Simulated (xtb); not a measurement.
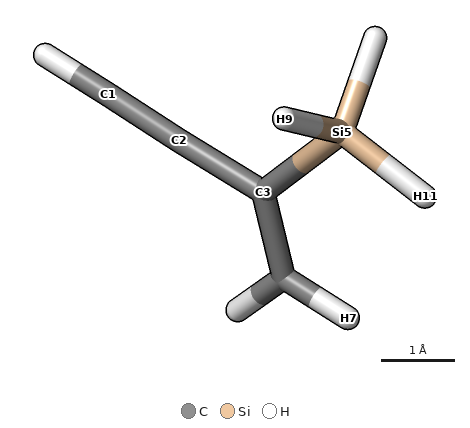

*The input geometry (stick view, seen at a tilt; atoms are numbered from 1 in the order of the input).*

## Run report: C$_{4}$H$_{6}$Si, geometry relaxation (part 1 of 3)

The run: geometry relaxation of C$_{4}$H$_{6}$Si. Method and program: GFN2-xTB (xtb 6.7.1 later snapshot).

The geometry comes from this level: GFN2-xTB.

### Input (struc.xyz)
```
11
start
C     -0.19000000     1.40946000     2.08766000
C     -0.23768000     0.63915000     1.16674000
C     -0.25305000    -0.24271000     0.06447000
C     -1.10519000    -1.26846000     0.03017000
Si     0.99156000     0.13191000    -1.31546000
H     -0.16080000     2.07210000     2.90032000
H     -1.12835000    -1.95160000    -0.80258000
H     -1.80596000    -1.46169000     0.82883000
H      2.34405000     0.09027000    -0.75488000
H      0.71514000     1.46733000    -1.84990000
H      0.83026000    -0.88576000    -2.35537000
```

Run on 1 thread of Arm Neoverse V2, 24 GiB of memory available, shared host.

Command:
```bash
xtb struc.xyz -o vtight | tee run.log
```

### What the program printed
```
* xtb version 6.7.1
   ID    Z sym.   atoms
    1    6 C      1-4
    2   14 Si     5
    3    1 H      6-11

           -------------------------------------------------
          |                Calculation Setup                |
           -------------------------------------------------

          program call               : xtb struc.xyz -o vtight
          coordinate file            : struc.xyz
          omp threads                :                     1

           -------------------------------------------------
          |                 G F N 2 - x T B                 |
           -------------------------------------------------

      * Hamiltonian:
        H0-scaling (s, p, d)           1.850000    2.230000    2.230000
        zeta-weighting                 0.500000
      * Dispersion:
        s8                             2.700000
        a1                             0.520000
        a2                             5.000000
        s9                             5.000000
      * Repulsion:
        kExp                           1.500000    1.000000
        rExp                           1.000000
      * Coulomb:
        alpha                          2.000000
        third order                    shell-resolved
        anisotropic                    true
        a3                             3.000000
        a5                             4.000000
        cn-shift                       1.200000
        cn-exp                         4.000000
        max-rad                        5.000000

          ...................................................
          :                      SETUP                      :
          :.................................................:
          :  # basis functions                  32          :
          :  # atomic orbitals                  31          :
          :  # shells                           17          :
          :  # electrons                        26          :
          :  max. iterations                   250          :
          :  Hamiltonian                  GFN2-xTB          :
          :  restarted?                      false          :
          :  GBSA solvation                  false          :
          :  PC potential                    false          :
          :  electronic temp.          300.0000000     K    :
          :  accuracy                    1.0000000          :
          :  -> integral cutoff          0.2500000E+02      :
          :  -> integral neglect         0.1000000E-07      :
          :  -> SCF convergence          0.1000000E-05 Eh   :
          :  -> wf. convergence          0.1000000E-03 e    :
          :  Broyden damping             0.4000000          :
          :  net charge                          0          :
          :  unpaired electrons                  0          :
          ...................................................

 iter      E             dE          RMSdq      gap      omega  full diag
   1    -13.4658103 -0.134658E+02  0.676E+00    3.96       0.0  T
   2    -13.5232223 -0.574119E-01  0.351E+00    3.75       1.0  T
   3    -13.5188484  0.437387E-02  0.186E+00    3.93       1.0  T
   4    -13.5233395 -0.449108E-02  0.991E-01    3.81       1.0  T
   5    -13.5259137 -0.257421E-02  0.529E-01    3.91       1.0  T
   6    -13.5266255 -0.711844E-03  0.271E-01    3.88       1.0  T
   7    -13.5269914 -0.365885E-03  0.118E-01    3.87       1.0  T
   8    -13.5270157 -0.242893E-04  0.492E-02    3.88       1.0  T
   9    -13.5270186 -0.292544E-05  0.117E-02    3.88       2.6  T
  10    -13.5270188 -0.160028E-06  0.200E-03    3.88      15.0  T
  11    -13.5270188 -0.732215E-08  0.818E-04    3.88      36.8  T
  12    -13.5270188 -0.142962E-08  0.884E-05    3.88     341.1  T

   *** convergence criteria satisfied after 12 iterations ***

         #    Occupation            Energy/Eh            Energy/eV
      -------------------------------------------------------------
         1        2.0000           -0.7236130             -19.6905
       ...           ...                  ...                  ...
         7        2.0000           -0.4663155             -12.6891
         8        2.0000           -0.4513895             -12.2829
         9        2.0000           -0.4300158             -11.7013
        10        2.0000           -0.4278568             -11.6426
        11        2.0000           -0.4206308             -11.4459
        12        2.0000           -0.3860419             -10.5047
        13        2.0000           -0.3859651             -10.5026 (HOMO)
        14                         -0.2434120              -6.6236 (LUMO)
        15                         -0.1852607              -5.0412
        16                         -0.1787355              -4.8636
        17                         -0.1758110              -4.7841
        18                         -0.1331077              -3.6220
       ...                                ...                  ...
        31                          1.4498424              39.4522
      -------------------------------------------------------------
                  HL-Gap            0.1425531 Eh            3.8791 eV
             Fermi-level           -0.3146886 Eh           -8.5631 eV

 SCC (total)                   0 d,  0 h,  0 min,  0.004 sec
 SCC setup                      ...        0 min,  0.000 sec (  1.443%)
 Dispersion                     ...        0 min,  0.000 sec (  0.887%)
 classical contributions        ...        0 min,  0.000 sec (  0.147%)
 integral evaluation            ...        0 min,  0.001 sec ( 13.437%)
 iterations                     ...        0 min,  0.002 sec ( 57.327%)
 molecular gradient             ...        0 min,  0.001 sec ( 25.451%)
 printout                       ...        0 min,  0.000 sec (  1.089%)

         :::::::::::::::::::::::::::::::::::::::::::::::::::::
         ::                     SUMMARY                     ::
         :::::::::::::::::::::::::::::::::::::::::::::::::::::
         :: total energy             -13.239957294790 Eh    ::
         :: gradient norm              0.000490566507 Eh/a0 ::
         :: HOMO-LUMO gap              3.879066043857 eV    ::
         ::.................................................::
         :: SCC energy               -13.527009281499 Eh    ::
         :: -> isotropic ES            0.013420141166 Eh    ::
         :: -> anisotropic ES          0.003581928899 Eh    ::
         :: -> anisotropic XC          0.015799978458 Eh    ::
         :: -> dispersion             -0.007070739310 Eh    ::
         :: repulsion energy           0.287051986709 Eh    ::
         :: add. restraining           0.000000000000 Eh    ::
         :: total charge              -0.000000000000 e     ::
         :::::::::::::::::::::::::::::::::::::::::::::::::::::

      -----------------------------------------------------------
     |                   =====================                   |
     |                        A N C O P T                        |
     |                   =====================                   |
     |               Approximate Normal Coordinate               |
     |                Rational Function Optimizer                |
      -----------------------------------------------------------

          ...................................................
          :                      SETUP                      :
          :.................................................:
          :   optimization level         verytight          :
          :   max. optcycles                   220          :
          :   ANC micro-cycles                  20          :
          :   degrees of freedom                27          :
          :.................................................:
          :   RF solver                   davidson          :
          :   write xtbopt.log                true          :
          :   linear?                        false          :
          :   energy convergence         0.1000000E-06 Eh   :
          :   grad. convergence          0.2000000E-03 Eh/α :
          :   maximum RF displ.          1.0000000          :
          :   Hlow (freq-cutoff)         0.1000000E-01      :
          :   Hmax (freq-cutoff)         5.0000000          :
          :   S6 in model hess.         20.0000000          :
          ...................................................

generating ANC from exact Hessian ...
Using Lindh-Hessian (1995)
 Shifting diagonal of input Hessian by    9.7140022506000540E-003
 Lowest  eigenvalues of input Hessian
    0.000000    0.000000    0.000000    0.000000    0.000000    0.000000
    0.010000    0.010860    0.012357    0.015523    0.016295    0.022325
    0.025054    0.027013    0.035075    0.037383    0.043638    0.044762
 Highest eigenvalues
    0.670399    0.877490    1.094539    1.406533    1.838411    2.586335

........................................................................
.............................. CYCLE    1 ..............................
........................................................................

 iter      E             dE          RMSdq      gap      omega  full diag
   1    -13.5270188 -0.135270E+02  0.308E-05    3.88       0.0  T
   2    -13.5270188 -0.195577E-11  0.129E-05    3.88    2335.8  T
   3    -13.5270188 -0.158096E-12  0.688E-06    3.88    4384.7  T
     SCC iter.                  ...        0 min,  0.001 sec
     gradient                   ...        0 min,  0.001 sec
 * total energy  :   -13.2399573 Eh     change       -0.1084288E-10 Eh
   gradient norm :     0.0004906 Eh/α   predicted     0.0000000E+00 (-100.00%)
   displ. norm   :     0.0184917 α      lambda       -0.2046194E-05
   maximum displ.:     0.0126485 α      in ANC's #1, #2, #3, ...

........................................................................
.............................. CYCLE    2 ..............................
........................................................................

 iter      E             dE          RMSdq      gap      omega  full diag
   1    -13.5269189 -0.135269E+02  0.358E-02    3.88       0.0  T
   2    -13.5269189 -0.104717E-07  0.212E-02    3.88       1.4  T
   3    -13.5269189  0.413183E-07  0.206E-03    3.88      14.6  T
   4    -13.5269189 -0.489222E-07  0.553E-04    3.88      54.5  T
   5    -13.5269189  0.372822E-10  0.368E-04    3.88      81.9  T
     SCC iter.                  ...        0 min,  0.001 sec
     gradient                   ...        0 min,  0.001 sec
 * total energy  :   -13.2399561 Eh     change        0.1230946E-05 Eh
   gradient norm :     0.0006181 Eh/α   predicted    -0.1021865E-05 (-183.01%)
   displ. norm   :     0.0110874 α      lambda       -0.3277404E-05
   maximum displ.:     0.0096665 α      in ANC's #2, #11, #9, ...

........................................................................
.............................. CYCLE    3 ..............................
........................................................................

 iter      E             dE          RMSdq      gap      omega  full diag
   1    -13.5269007 -0.135269E+02  0.228E-02    3.88       0.0  T
   2    -13.5269007 -0.681443E-08  0.137E-02    3.88       2.2  T
   3    -13.5269007  0.115371E-07  0.144E-03    3.88      20.9  T
   4    -13.5269007 -0.153499E-07  0.695E-04    3.88      43.4  T
   5    -13.5269007 -0.566573E-09  0.176E-04    3.88     171.4  T
     SCC iter.                  ...        0 min,  0.001 sec
     gradient                   ...        0 min,  0.001 sec
 * total energy  :   -13.2399578 Eh     change       -0.1768382E-05 Eh
   gradient norm :     0.0002946 Eh/α   predicted    -0.1639787E-05 (  -7.27%)
   displ. norm   :     0.0154464 α      lambda       -0.1695833E-05
   maximum displ.:     0.0088590 α      in ANC's #1, #3, #2, ...

........................................................................
.............................. CYCLE    4 ..............................
........................................................................

 iter      E             dE          RMSdq      gap      omega  full diag
   1    -13.5270007 -0.135270E+02  0.506E-02    3.88       0.0  T
   2    -13.5270007 -0.166241E-07  0.300E-02    3.88       1.0  T
   3    -13.5270007  0.439174E-08  0.152E-03    3.88      19.9  T
   4    -13.5270007 -0.121873E-07  0.842E-04    3.88      35.8  T
   5    -13.5270007 -0.124670E-08  0.290E-04    3.88     104.0  T
     SCC iter.                  ...        0 min,  0.001 sec
     gradient                   ...        0 min,  0.001 sec
 * total energy  :   -13.2399557 Eh     change        0.2178539E-05 Eh
   gradient norm :     0.0006997 Eh/α   predicted    -0.8474531E-06 (-138.90%)
   displ. norm   :     0.0098737 α      lambda       -0.3655606E-05
   maximum displ.:     0.0050066 α      in ANC's #1, #2, #3, ...

........................................................................
.............................. CYCLE    5 ..............................
........................................................................

 iter      E             dE          RMSdq      gap      omega  full diag
   1    -13.5270029 -0.135270E+02  0.319E-02    3.88       0.0  T
   2    -13.5270029 -0.669160E-08  0.190E-02    3.88       1.6  T
   3    -13.5270029  0.200516E-07  0.156E-03    3.88      19.3  T
   4    -13.5270029 -0.246492E-07  0.567E-04    3.88      53.2  T
   5    -13.5270029  0.272067E-09  0.323E-04    3.88      93.4  T
     SCC iter.                  ...        0 min,  0.001 sec
     gradient                   ...        0 min,  0.001 sec
 * total energy  :   -13.2399582 Eh     change       -0.2535348E-05 Eh
   gradient norm :     0.0002317 Eh/α   predicted    -0.1826437E-05 ( -27.96%)
   displ. norm   :     0.0060391 α      lambda       -0.4536795E-06
   maximum displ.:     0.0035646 α      in ANC's #11, #1, #3, ...

........................................................................
.............................. CYCLE    6 ..............................
........................................................................

 iter      E             dE          RMSdq      gap      omega  full diag
   1    -13.5269101 -0.135269E+02  0.129E-02    3.88       0.0  T
   2    -13.5269101 -0.277899E-08  0.787E-03    3.88       3.8  T
   3    -13.5269101  0.212694E-08  0.920E-04    3.88      32.8  T
   4    -13.5269101 -0.168783E-08  0.684E-04    3.88      44.1  T
     SCC iter.                  ...        0 min,  0.001 sec
     gradient                   ...        0 min,  0.001 sec
 * total energy  :   -13.2399580 Eh     change        0.2002007E-06 Eh
   gradient norm :     0.0003201 Eh/α   predicted    -0.2278985E-06 (-213.83%)
   displ. norm   :     0.0035492 α      lambda       -0.4663129E-06
   maximum displ.:     0.0019880 α      in ANC's #11, #3, #1, ...

........................................................................
.............................. CYCLE    7 ..............................
........................................................................

 iter      E             dE          RMSdq      gap      omega  full diag
   1    -13.5269492 -0.135269E+02  0.742E-03    3.88       0.0  T
   2    -13.5269492 -0.839357E-09  0.450E-03    3.88       6.7  T
   3    -13.5269492  0.107980E-07  0.110E-03    3.88      27.4  T
   4    -13.5269492 -0.116873E-07  0.320E-04    3.88      94.3  T
   5    -13.5269492 -0.257501E-10  0.183E-04    3.88     165.2  T
     SCC iter.                  ...        0 min,  0.001 sec
     gradient                   ...        0 min,  0.001 sec
 * total energy  :   -13.2399583 Eh     change       -0.3543123E-06 Eh
   gradient norm :     0.0000750 Eh/α   predicted    -0.2331551E-06 ( -34.20%)
   displ. norm   :     0.0008622 α      lambda       -0.1338990E-07
   maximum displ.:     0.0006252 α      in ANC's #3, #1, #4, ...

........................................................................
.............................. CYCLE    8 ..............................
........................................................................

 iter      E             dE          RMSdq      gap      omega  full diag
   1    -13.5269685 -0.135270E+02  0.124E-03    3.88       0.0  T
   2    -13.5269685 -0.804690E-11  0.778E-04    3.88      38.7  T
   3    -13.5269685  0.192334E-08  0.434E-04    3.88      69.5  T
     SCC iter.                  ...        0 min,  0.001 sec
     gradient                   ...        0 min,  0.001 sec
 * total energy  :   -13.2399584 Eh     change       -0.1023445E-07 Eh
   gradient norm :     0.0000710 Eh/α   predicted    -0.5794590E-08 ( -43.38%)
   displ. norm   :     0.0027265 α      lambda       -0.2123637E-07
   maximum displ.:     0.0017425 α      in ANC's #3, #1, #4, ...
```

The xtb run behind this (11 atoms in its input) took 0.05 s (wall time) on one thread of Arm Neoverse V2. The machine was shared, so the time is rough.
